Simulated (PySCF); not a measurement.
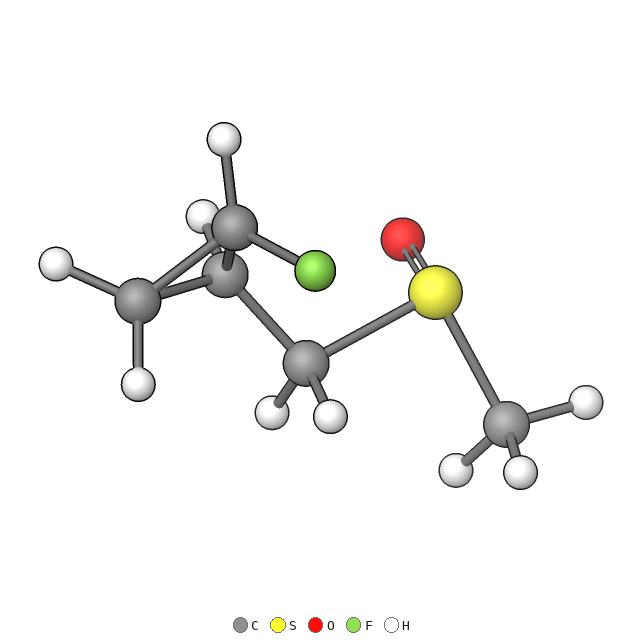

The geometry was computed by an optimisation with GFN2-xTB. No frequency run is at hand to confirm it as a minimum.

Question: Which formula does it have?

Answer: C5H9FOS, 17 atoms: 5 carbon, 9 hydrogen, 1 fluorine, 1 oxygen and 1 sulfur.

Question: Count the bonded pairs by element.

Answer: 9 C–H, 4 C–C, 2 C–S, 1 O–S, 1 C–F.

Question: Name functional groups in it.

Answer: Among them: sulfoxide, C–F bond.

Question: Does it have rings?

Answer: Independent rings (smallest set): 1 of 3 members.

Question: Give a SMILES string for it.

Answer: C[S@@](=O)C[C@H]1C[C@H]1F

The parts below concern this one geometry. Atoms keep their numbers from picture to picture.

**Symmetry**

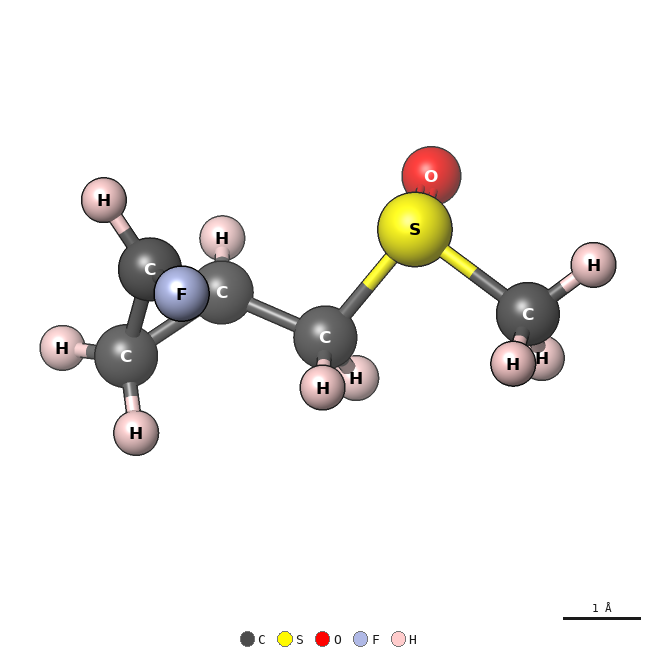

Depth is shown by fading: the farther an atom, the more it takes the colour of the background. No frequency run is at hand to confirm it as a minimum. Masses are those of the most abundant isotopes; constants are for the rigid equilibrium geometry.

Question: What kind of rotor is it, and what are its rotational constants in GHz?

Answer: An asymmetric top (C1): A = 3.32, B = 0.964, C = 0.904 GHz. Ray's parameter κ is −0.95, close to the prolate limit.

**Spin–spin coupling**

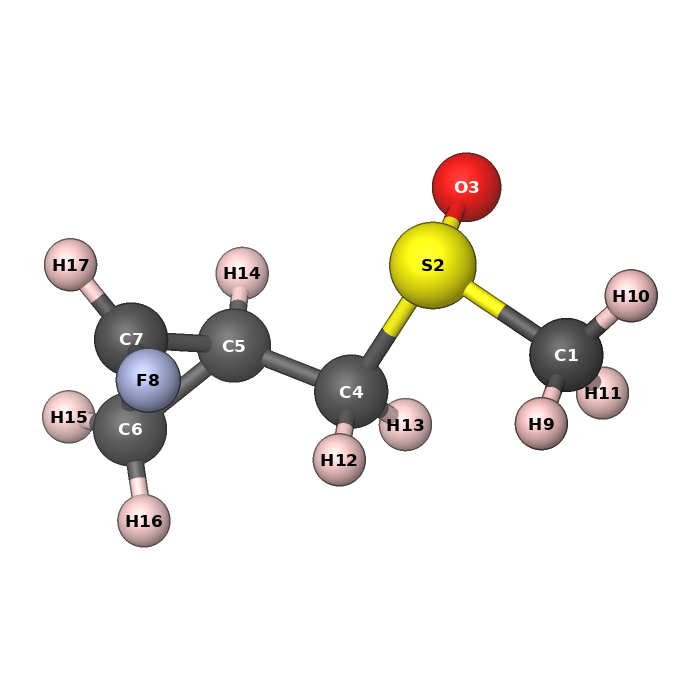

No frequency run is at hand to confirm it as a minimum. Method: B3LYP/pcJ-1 indirect spin-spin coupling, non-relativistic, gas phase (PySCF 2.14.0). Isotopes: 13C, 19F, 1H, 17O, 33S.

Give the spin–spin coupling constants of these pairs, with the number of bonds between them: C7/F8, C5/F8, C6/F8, F8/H17, C4/F8, F8/H14, F8/H15, F8/H16.

```csv
pair,bonds apart,J (Hz)
"C7, F8",1,−282.4
"C5, F8",2,7.3
"C6, F8",2,7.5
"F8, H17",2,70.9
"C4, F8",3,4.0
"F8, H14",3,2.8
"F8, H15",3,9.9
"F8, H16",3,21.2
```

Density functionals are unreliable for couplings to fluorine, so those rows may be far off.

**Quadrupole coupling**

No frequency run is at hand to confirm it as a minimum. Electric field gradients from the ground-state density, B3LYP/pcJ-1 (PySCF 2.14.0), non-relativistic apart from any core potentials.

Give the largest field-gradient component, the quadrupole coupling constant and the asymmetry for 33S at S2 (Q = −67.81 mb), 17O at O3 (Q = −25.6 mb), 2H at H9 (Q = 2.86 mb), 2H at H10 (Q = 2.86 mb), 2H at H11 (Q = 2.86 mb), 2H at H12 (Q = 2.86 mb).

| atom | V_zz (a.u.) | e²qQ/h (MHz) | η |
| --- | --- | --- | --- |
| S2 | −2.010 | 32.0 | 0.08 |
| O3 | 1.649 | −9.92 | 0.41 |
| H9 | 0.309 | 0.207 | 0.04 |
| H10 | 0.305 | 0.205 | 0.04 |
| H11 | 0.306 | 0.206 | 0.03 |
| H12 | 0.295 | 0.198 | 0.05 |

**Electronic properties**

No frequency run is at hand to confirm it as a minimum. Properties computed with B3LYP/pcJ-1, gas phase (PySCF 2.14.0).

Question: Estimate the dipole moment.

Answer: 2.82 D.

The B3LYP/pcJ-1 indirect spin-spin coupling run behind this (17 atoms in its input) took 2 min (wall time) on one thread (processor not recorded).
